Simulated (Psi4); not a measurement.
# ClRb (RbCl): MP2/def2-TZVPPD (density fitting, core potential, density fitting for correlation, sweep point 5)

What is the energy change on altering one bond length of ClRb (RbCl) at MP2/def2-TZVPPD (density fitting, core potential, density fitting for correlation, sweep point 5)? 

Program for the calculation: Psi4 1.11.

### 1 The system as given

The species is ClRb (2 atoms), typed as a singlet with charge 0. SMILES: `[Cl][Rb]`. Geometry: relaxed at PBE0-D4/def2-TZVP.

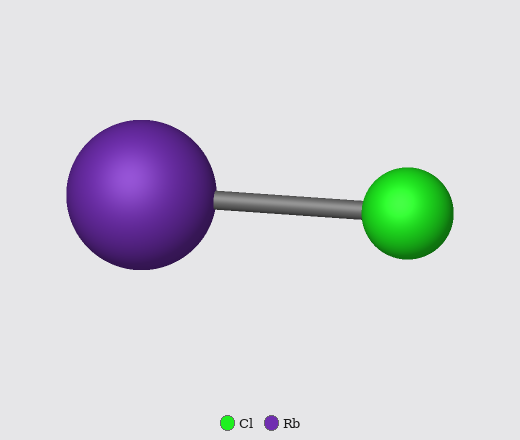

Viewed from a chosen angle; chlorine green, rubidium purple.

### 2 A single-point energy at MP2/def2-TZVPPD (density fitting, core potential, density fitting for correlation, sweep point 5)

The input, input.inp:

```
memory 1600 MB

molecule {
  0 1
  Cl     0.000000     0.000000    -0.064480
  Rb     0.000000     0.000000     2.779300
  symmetry c1
}

set basis def2-TZVPPD
set reference rhf
set puream true
set scf_type df
set num_frozen_docc 5

result, w = energy("mp2", return_wfn=True)
```

Run with:

```
psi4 input.inp input.out -n 1
```

input.out:

```text
Psi4 1.11 release

   => Loading Basis Set <=

    Name: DEF2-TZVPPD
    Role: ORBITAL
    Keyword: BASIS

    !!!  WARNING: ECP capability is in beta. Please check occupations closely.  !!!

         ---------------------------------------------------------
                                   SCF
                              RHF Reference
                        1 Threads,   1525 MiB Core
         ---------------------------------------------------------

  ==> Geometry <==

    Molecular point group: c1
    Full point group: C_inf_v

    Geometry (in Angstrom), charge = 0, multiplicity = 1:

[... 95 lines left out ...]
                           Total Energy        Delta E     RMS |[F,P]|
[... 3 lines left out ...]
   @DF-RHF iter   2:  -483.39024754107186   -4.86467e-02   1.50366e-03 ADIIS/DIIS
[... 2 lines left out ...]
   @DF-RHF iter   5:  -483.39634112062834   -1.72980e-05   7.79690e-06 DIIS
[... 2 lines left out ...]
   @DF-RHF iter   8:  -483.39634266236413   -4.49472e-09   9.16102e-08 DIIS
[... 2 lines left out ...]
  Energy and wave function converged.
[... 32 lines left out ...]
    Nuclear Repulsion Energy =             28.4705966117315725
[... 2 lines left out ...]
    Total Energy =                       -483.3963426624591193
[... 16 lines left out ...]
 Dipole Z            :         55.0505670          -50.6005685            4.4499985
[... 40 lines left out ...]
	-----------------------------------------------------------
	 ==================> DF-MP2 Energies <====================
	-----------------------------------------------------------
	 Reference Energy          =    -483.3963426624591193 [Eh]
	 Singles Energy            =      -0.0000000000000000 [Eh]
	 Same-Spin Energy          =      -0.0749286484090965 [Eh]
	 Opposite-Spin Energy      =      -0.2204785194293019 [Eh]
	 Correlation Energy        =      -0.2954071678383984 [Eh]
	 Total Energy              =    -483.6917498302975105 [Eh]
	-----------------------------------------------------------
	 ================> DF-SCS-MP2 Energies <==================
	-----------------------------------------------------------
	 SCS Same-Spin Scale       =       0.3333333333333333 [-]
	 SCS Opposite-Spin Scale   =       1.2000000000000000 [-]
	 SCS Same-Spin Energy      =      -0.0249762161363655 [Eh]
	 SCS Opposite-Spin Energy  =      -0.2645742233151622 [Eh]
	 SCS Correlation Energy    =      -0.2895504394515278 [Eh]
	 SCS Total Energy          =    -483.6858931019106649 [Eh]
	-----------------------------------------------------------

	total time  =          0 seconds =       0.00 minutes

    Psi4 run time: 0:00:01.55
```

Run time: 2.9 s. Hardware: 1 thread of AMD EPYC 7R43 (Zen 3), shared host; peak memory 0.21 GiB.

### 3 The distorted shape at the same level

The input, input.dat:

```
memory 1600 mb

molecule geom {
  0 1
  Cl     0.000000     0.000000    -0.633200
  Rb     0.000000     0.000000     2.779300
  units angstrom
  symmetry c1
}

set globals {
  basis           def2-TZVPPD
  puream          true
  scf_type        df
  num_frozen_docc 5
}

e, wfn = energy("mp2", return_wfn=True)
print_variables()
```

Run with:

```
psi4 -n 1 input.dat output.dat
```

output.dat:

```text
Psi4 1.11 release

   => Loading Basis Set <=

    Name: DEF2-TZVPPD
    Role: ORBITAL
    Keyword: BASIS

    !!!  WARNING: ECP capability is in beta. Please check occupations closely.  !!!

         ---------------------------------------------------------
                                   SCF
                              RHF Reference
                        1 Threads,   1525 MiB Core
         ---------------------------------------------------------

  ==> Geometry <==

    Molecular point group: c1
    Full point group: C_inf_v

    Geometry (in Angstrom), charge = 0, multiplicity = 1:

[... 97 lines left out ...]
   @DF-RHF iter SAD:  -482.37281347904946   -4.82373e+02   0.00000e+00
[... 4 lines left out ...]
   @DF-RHF iter   5:  -483.38544788809401   -1.05901e-05   5.64544e-06 DIIS
[... 4 lines left out ...]
   @DF-RHF iter  10:  -483.38544873583851   -6.36646e-12   4.60349e-09 DIIS
[... 34 lines left out ...]
    One-Electron Energy =                -725.1000642040213506
[... 18 lines left out ...]
 Dipole Z            :         66.3465805          -60.7200416            5.6265388
[... 47 lines left out ...]
	 Correlation Energy        =      -0.2921649504901222 [Eh]
[... 9 lines left out ...]
	 SCS Total Energy          =    -483.6724457898378091 [Eh]
[... 30 lines left out ...]
  "SCS-MP2 TOTAL ENERGY"                 =>    -483.672445789838
[... 2 lines left out ...]
  Array Variable Map:
  ----------------------------------------------------------------------------
  "CURRENT DIPOLE"                       =>       0.000000000016 ... 5.626538830662 1 by 3
  "SCF DIPOLE"                           =>       0.000000000016 ... 5.626538830662 1 by 3
  "SCF TOTAL ENERGIES"                   =>    -482.372813479049 ... -483.385448735839 1 by 11

    Psi4 run time: 0:00:01.62
```

It took 3.3 s on 1 thread of AMD EPYC 7R43 (Zen 3), shared host; peak memory 0.2 GiB.

### 4 Summary of results

Level: MP2/def2-TZVPPD (density fitting, core potential, density fitting for correlation, sweep point 5), 5 core orbitals frozen.

```
                                                           quantity          value
                                          first shape: total energy  -483.69175 Eh
                   first shape: HOMO energy (Hartree–Fock orbitals)       -8.95 eV
                   first shape: LUMO energy (Hartree–Fock orbitals)       -0.32 eV
                 first shape: HOMO–LUMO gap (Hartree–Fock orbitals)        8.63 eV
           first shape: correlation energy (5 core orbitals frozen)     -295.4 mEh
                                      distorted shape: total energy  -483.67761 Eh
               distorted shape: HOMO energy (Hartree–Fock orbitals)       -8.31 eV
               distorted shape: LUMO energy (Hartree–Fock orbitals)       -0.60 eV
             distorted shape: HOMO–LUMO gap (Hartree–Fock orbitals)        7.71 eV
       distorted shape: correlation energy (5 core orbitals frozen)     -292.2 mEh
energy change with the Cl1–Rb2 bond stretched from 2.844 to 3.413 Å       0.385 eV
```

In words: With the Cl1–Rb2 bond stretched from 2.844 to 3.413 Å the energy rises by 0.38 eV (37.1 kJ/mol). The first shape isn't relaxed at this level, so the change isn't measured from a minimum.
